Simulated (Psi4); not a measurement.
## BN2H5: energy and gradient calculation

BN2H5, computed with PBE0/aug-cc-pVDZ, RKS (Psi4 1.11).

The geometry comes from this level: PBE0-D4/def2-TZVP.

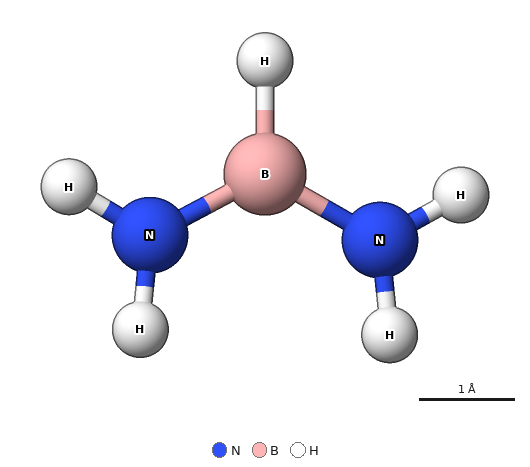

Figure 1. The structure as given in the input (ball-and-stick view, seen at a tilt).

### Input (bh5n2.py)
```python
import psi4

psi4.set_memory(1600000000)
psi4.set_num_threads(1)
psi4.set_output_file('run.log', False)

mol = psi4.geometry("""
0 1
N     -0.971000     0.516500    -0.581100
B      0.194200     0.386600     0.200500
N      0.848200    -0.845200     0.401400
H     -1.426800    -0.244500    -1.053400
H     -1.423900     1.400900    -0.713700
H      0.649700     1.368600     0.718000
H      1.676700    -0.919800     0.960900
H      0.545000    -1.720300     0.011600
symmetry c1
""")

psi4.set_options({
    'basis': 'aug-cc-pVDZ',
    'scf_type': 'df',
    'guess': 'modhuckel',
})

energy_value = psi4.gradient("pbe0")
print('gradient / Eh bohr^-1')
print(energy_value.np.round(6))
```

Run on 1 thread of Intel Xeon @ 2.50GHz (Skylake/Cascade Lake), 16 GiB of memory available, shared host.

Launch command:
```bash
python bh5n2.py
```

### What the program printed
```
[-0.0003672  -0.00083469 -0.00043048]
 [-0.00012907  0.00018474 -0.00005155]
 [ 0.00151339  0.00273796  0.00161166]
 [ 0.00137018 -0.0029633   0.00034339]
 [-0.00111653 -0.00239949 -0.00126544]
 [-0.00264563  0.00008962 -0.00181587]
 [ 0.00118701  0.00311556  0.00146321]]

    h
    h
    h

    -----------------------------------------------------------------------

    Memory:     1.5 GiB
    Threads:    1
                ecpint, einsums, f̶o̶r̶t̶e̶, gauxc, gcp, g̶d̶m̶a̶, geometric, g̶p̶u̶_̶d̶f̶c̶c̶,
                i̶n̶t̶e̶g̶r̶a̶t̶o̶r̶x̶x̶, i̶p̶i̶, libefp, m̶d̶i̶, m̶p̶2̶d̶, m̶r̶c̶c̶, ooo,
                o̶p̶e̶n̶f̶e̶r̶m̶i̶o̶n̶p̶s̶i̶4̶, pcmsolver, p̶s̶i̶4̶f̶o̶c̶k̶c̶i̶, p̶s̶i̶x̶a̶s̶,
                p̶y̶e̶i̶n̶s̶u̶m̶s̶, r̶e̶s̶p̶, s̶i̶m̶i̶n̶t̶, s̶n̶s̶m̶p̶2̶,
                v̶2̶r̶d̶m̶_̶c̶a̶s̶s̶c̶f̶

gradient() will perform analytic gradient computation.

   => Loading Basis Set <=

    Name: AUG-CC-PVDZ
    Role: ORBITAL
    Keyword: BASIS

         ---------------------------------------------------------
                                   SCF
                              RKS Reference
                        1 Threads,   1525 MiB Core
         ---------------------------------------------------------

  ==> Geometry <==

    Molecular point group: c1
    Full point group: C1

    Geometry (in Angstrom), charge = 0, multiplicity = 1:

       Center              X                  Y                   Z               Mass
    ------------   -----------------  -----------------  -----------------  -----------------
         N           -0.980971530905     0.527000920670    -0.572333917466    14.003074004430
         B            0.184228469095     0.397100920670     0.209266082534    11.009305360000
         N            0.838228469095    -0.834699079330     0.410166082534    14.003074004430
         H           -1.436771530905    -0.233999079330    -1.044633917466     1.007825032230
         H           -1.433871530905     1.411400920670    -0.704933917466     1.007825032230
         H            0.639728469095     1.379100920670     0.726766082534     1.007825032230
         H            1.666728469095    -0.909299079330     0.969666082534     1.007825032230
         H            0.535028469095    -1.709799079330     0.020366082534     1.007825032230

  Running in c1 symmetry.

  Rotational constants: A =      1.77914  B =      0.30367  C =      0.25940 [cm^-1]
  Rotational constants: A =  53337.33851  B =   9103.90542  C =   7776.56009 [MHz]
  Nuclear repulsion =   68.852594815844668

  Charge       = 0
  Multiplicity = 1
  Electrons    = 24
  Nalpha       = 12
  Nbeta        = 12

  ==> Algorithm <==

  SCF Algorithm Type is DF.
  DIIS enabled.
  MOM disabled.
  Fractional occupation disabled.
  Guess Type is MODHUCKEL.
  Energy threshold   = 1.00e-08
  Density threshold  = 1.00e-08
  Integral threshold = 1.00e-12

  ==> Primary Basis <==

  Basis Set: AUG-CC-PVDZ
    Blend: AUG-CC-PVDZ
    Number of shells: 52
    Number of basis functions: 114
    Number of Cartesian functions: 120
    Spherical Harmonics?: true
    Max angular momentum: 2

  ==> DFT Potential <==

   => LibXC <=

    Version 7.1.2

   => Composite Functional: PBE0 <=

    PBE0 Hyb-GGA Exchange-Correlation Functional

    Deriv               =              1
    GGA                 =           TRUE
    Meta                =          FALSE

    Exchange Hybrid     =           TRUE
    MP2 Hybrid          =          FALSE

   => Exchange Functionals <=

    0.7500   Perdew, Burke & Ernzerhof

   => Exact (HF) Exchange <=

    0.2500               HF

   => Correlation Functionals <=

    1.0000   Perdew, Burke & Ernzerhof

   => LibXC Density Thresholds  <==

    XC_HYB_GGA_XC_PBEH:  1.00E-15

   => Molecular Quadrature <=

    Radial Scheme          =       TREUTLER
    Pruning Scheme         =           NONE
    Nuclear Scheme         =       TREUTLER

    Blocking Scheme        =         OCTREE
    BS radius alpha        =              1
    Pruning alpha          =              1
    Radial Points          =             75
    Spherical Points       =            302
    Total Points           =         174411
    Total Blocks           =           1336
    Max Points             =            256
    Max Functions          =            114
    Weights Tolerance      =       1.00E-15

   => Loading Basis Set <=

    Name: (AUG-CC-PVDZ AUX)
    Role: JKFIT
    Keyword: DF_BASIS_SCF

  ==> Integral Setup <==

  DFHelper Memory: AOs need 0.044 GiB; user supplied 0.567 GiB.
  SCF_SUBTYPE=INCORE selected. In-core MEM_DF algorithm will be used.
  Using in-core AOs.

  ==> MemDFJK: Density-Fitted J/K Matrices <==

    J tasked:                   Yes
    K tasked:                   Yes
    wK tasked:                   No
    Memory [MiB]:               581
    Algorithm:                 Core
    Schwarz Cutoff:           1E-12
    Mask sparsity (%):       0.0000
    Fitting Condition:        1E-10

   => Auxiliary Basis Set <=

  Basis Set: (AUG-CC-PVDZ AUX)
    Blend: AUG-CC-PVDZ-JKFIT
    Number of shells: 144
    Number of basis functions: 418
    Number of Cartesian functions: 478
    Spherical Harmonics?: true
    Max angular momentum: 3

  Cached 100.0% of DFT collocation blocks in 0.550 [GiB].

  Minimum eigenvalue in the overlap matrix is 2.1911898494E-04.
  Reciprocal condition number of the overlap matrix is 2.0924397820E-05.
    Using symmetric orthogonalization.

  ==> Pre-Iterations <==

   -------------------------------------------------------
    Irrep   Nso     Nmo     Nalpha   Nbeta   Ndocc  Nsocc
   -------------------------------------------------------
     A        114     114      12      12      12       0
   -------------------------------------------------------
    Total     114     114      12      12      12       0
   -------------------------------------------------------

  ==> Iterations <==

                           Total Energy        Delta E     RMS |[F,P]|

   @DF-RKS iter   1:  -136.41706239629784   -1.36417e+02   1.47509e-02 DIIS/ADIIS
   @DF-RKS iter   2:  -137.17492946135749   -7.57867e-01   4.38616e-03 DIIS/ADIIS
   @DF-RKS iter   3:  -137.18231454493861   -7.38508e-03   4.47027e-03 DIIS/ADIIS
   @DF-RKS iter   4:  -137.29947468670483   -1.17160e-01   3.38521e-04 DIIS/ADIIS
   @DF-RKS iter   5:  -137.30012922962300   -6.54543e-04   1.21381e-04 DIIS/ADIIS
   @DF-RKS iter   6:  -137.30023267776031   -1.03448e-04   1.30041e-05 DIIS
   @DF-RKS iter   7:  -137.30023367960720   -1.00185e-06   2.47145e-06 DIIS
   @DF-RKS iter   8:  -137.30023371455061   -3.49434e-08   5.65393e-07 DIIS
   @DF-RKS iter   9:  -137.30023371681654   -2.26592e-09   2.08582e-08 DIIS
   @DF-RKS iter  10:  -137.30023371682066   -4.12115e-12   3.65443e-09 DIIS
  Energy and wave function converged.

  ==> Post-Iterations <==

   Electrons on quadrature grid:
      Ntotal   =   24.0000021208 ; deviation = 2.121e-06

    Orbital Energies [Eh]
    ---------------------

    Doubly Occupied:

       1A    -14.371395     2A    -14.371386     3A     -6.765172
       4A     -0.891211     5A     -0.860679     6A     -0.539386
       7A     -0.525323     8A     -0.499855     9A     -0.438197
      10A     -0.343213    11A     -0.326095    12A     -0.254121

    Virtual:

      13A     -0.003425    14A      0.013980    15A      0.022529
      16A      0.035188    17A      0.049662    18A      0.054706
      19A      0.071808    20A      0.072592    21A      0.084865
      22A      0.094680    23A      0.119561    24A      0.120806
      25A      0.127486    26A      0.143516    27A      0.149175
      28A      0.158723    29A      0.162589    30A      0.178934
      31A      0.207612    32A      0.209666    33A      0.233965
      34A      0.237539    35A      0.268224    36A      0.278116
      37A      0.278662    38A      0.316260    39A      0.338543
      40A      0.365565    41A      0.370176    42A      0.387486
      43A      0.399963    44A      0.414613    45A      0.419197
      46A      0.421243    47A      0.443233    48A      0.452767
      49A      0.460616    50A      0.467687    51A      0.500123
      52A      0.508959    53A      0.521315    54A      0.528602
      55A      0.535856    56A      0.572592    57A      0.574476
      58A      0.600388    59A      0.657987    60A      0.660750
      61A      0.664235    62A      0.681946    63A      0.718052
      64A      0.742672    65A      0.768634    66A      0.791110
      67A      0.826571    68A      0.840036    69A      0.858620
      70A      1.004599    71A      1.054126    72A      1.080358
      73A      1.087337    74A      1.143450    75A      1.155849
      76A      1.166503    77A      1.215336    78A      1.256278
      79A      1.276338    80A      1.305629    81A      1.404173
      82A      1.461185    83A      1.643832    84A      1.743686
      85A      1.751251    86A      1.776588    87A      1.826457
      88A      1.869044    89A      1.879894    90A      1.905724
      91A      1.960930    92A      2.006478    93A      2.031634
      94A      2.067509    95A      2.085885    96A      2.127797
      97A      2.151509    98A      2.221544    99A      2.231748
     100A      2.331138   101A      2.385003   102A      2.407957
     103A      2.466802   104A      2.482132   105A      2.489544
     106A      2.527651   107A      2.596136   108A      2.695306
     109A      2.823468   110A      3.049392   111A      3.061146
     112A      3.208353   113A      3.247656   114A      3.482484

    Final Occupation by Irrep:
              A
    DOCC [    12 ]
    NA   [    12 ]
    NB   [    12 ]

  @DF-RKS Final Energy:  -137.30023371682066

   => Energetics <=

    Nuclear Repulsion Energy =             68.8525948158446681
    One-Electron Energy =                -321.2812709194948297
    Two-Electron Energy =                 130.0465061009416559
    DFT Exchange-Correlation Energy =     -14.9180637141121366
    Empirical Dispersion Energy =           0.0000000000000000
    VV10 Nonlocal Energy =                  0.0000000000000000
    Total Energy =                       -137.3002337168206282

Computation Completed

Properties will be evaluated at   0.000000,   0.000000,   0.000000 [a0]

Properties computed using the SCF density matrix

 Multipole Moments:

 ------------------------------------------------------------------------------------
     Multipole            Electronic (a.u.)      Nuclear  (a.u.)        Total (a.u.)
 ------------------------------------------------------------------------------------

 L = 1.  Multiply by 2.5417464519 to convert [e a0] to [Debye]
 Dipole X            :          0.0041508           -0.2026103           -0.1984595
 Dipole Y            :          0.0086911           -0.4364850           -0.4277939
 Dipole Z            :          0.0045297           -0.2298172           -0.2252875
 Magnitude           :                                                    0.5226358

 ------------------------------------------------------------------------------------

	total time  =          9 seconds =       0.15 minutes

         ------------------------------------------------------------
                                   SCF GRAD
         ------------------------------------------------------------

  ==> Geometry <==

    Molecular point group: c1
    Full point group: C1

    Geometry (in Angstrom), charge = 0, multiplicity = 1:

       Center              X                  Y                   Z               Mass
    ------------   -----------------  -----------------  -----------------  -----------------
         N           -0.980971530905     0.527000920670    -0.572333917466    14.003074004430
         B            0.184228469095     0.397100920670     0.209266082534    11.009305360000
         N            0.838228469095    -0.834699079330     0.410166082534    14.003074004430
         H           -1.436771530905    -0.233999079330    -1.044633917466     1.007825032230
         H           -1.433871530905     1.411400920670    -0.704933917466     1.007825032230
         H            0.639728469095     1.379100920670     0.726766082534     1.007825032230
         H            1.666728469095    -0.909299079330     0.969666082534     1.007825032230
         H            0.535028469095    -1.709799079330     0.020366082534     1.007825032230

  Nuclear repulsion =   68.852594815844668

  ==> Basis Set <==

  Basis Set: AUG-CC-PVDZ
    Blend: AUG-CC-PVDZ
    Number of shells: 52
    Number of basis functions: 114
    Number of Cartesian functions: 120
    Spherical Harmonics?: true
    Max angular momentum: 2

  ==> DFJKGrad: Density-Fitted SCF Gradients <==

    Gradient:                    1
    J tasked:                  Yes
    K tasked:                  Yes
    wK tasked:                  No
    Integrals threads:           1
    Memory [MiB]:             1144
    Schwarz Cutoff:          1E-12
    Fitting Condition:       1E-10

   => Auxiliary Basis Set <=

  Basis Set: (AUG-CC-PVDZ AUX)
    Blend: AUG-CC-PVDZ-JKFIT
    Number of shells: 144
    Number of basis functions: 418
    Number of Cartesian functions: 478
    Spherical Harmonics?: true
    Max angular momentum: 3

  ==> DFT Potential <==

   => LibXC <=

    Version 7.1.2

   => Composite Functional: PBE0 <=

    PBE0 Hyb-GGA Exchange-Correlation Functional

    Deriv               =              1
    GGA                 =           TRUE
    Meta                =          FALSE

    Exchange Hybrid     =           TRUE
    MP2 Hybrid          =          FALSE

   => Exchange Functionals <=

    0.7500   Perdew, Burke & Ernzerhof

   => Exact (HF) Exchange <=

    0.2500               HF

   => Correlation Functionals <=

    1.0000   Perdew, Burke & Ernzerhof

   => LibXC Density Thresholds  <==

    XC_HYB_GGA_XC_PBEH:  1.00E-15

   => Molecular Quadrature <=

    Radial Scheme          =       TREUTLER
    Pruning Scheme         =           NONE
    Nuclear Scheme         =       TREUTLER

    Blocking Scheme        =         OCTREE
    BS radius alpha        =              1
    Pruning alpha          =              1
    Radial Points          =             75
    Spherical Points       =            302
    Total Points           =         174411
    Total Blocks           =           1336
    Max Points             =            256
    Max Functions          =            114
    Weights Tolerance      =       1.00E-15

  -Total Gradient:
     Atom            X                  Y                   Z
    ------   -----------------  -----------------  -----------------
       1        0.000207636740     0.000112226483     0.000167556770
       2       -0.000367196814    -0.000834691125    -0.000430477551
       3       -0.000129066965     0.000184741649    -0.000051546780
       4        0.001513393244     0.002737958464     0.001611664191
       5        0.001370182591    -0.002963302692     0.000343387084
       6       -0.001116528652    -0.002399488126    -0.001265443799
       7       -0.002645625783     0.000089621217    -0.001815873233
       8        0.001187005452     0.003115558456     0.001463213803

	total time  =          3 seconds =       0.05 minutes
```

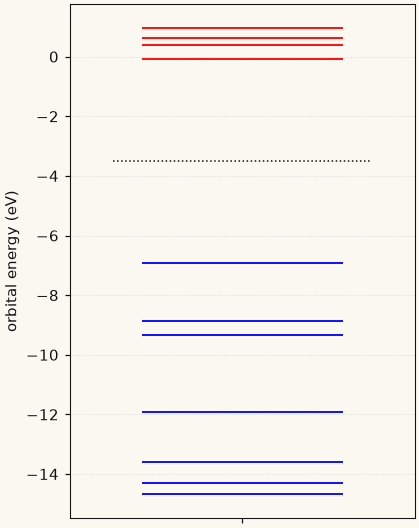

Figure 2. Orbital energies near the frontier; the dotted line parts filled from empty levels, and levels within 0.02 eV of each other stand side by side. Highest filled −6.92 eV, lowest empty −0.09 eV, 6.83 eV apart.

### Key numbers

```tsv
quantity	value
outcome	converged
total energy	−137.300234 hartree
basis functions	114
largest force	0.187 eV/Å
HOMO	−6.91 eV
LUMO	−0.09 eV
dipole moment	1.33 D
wall time	14 s
peak memory	0.81 GiB
```
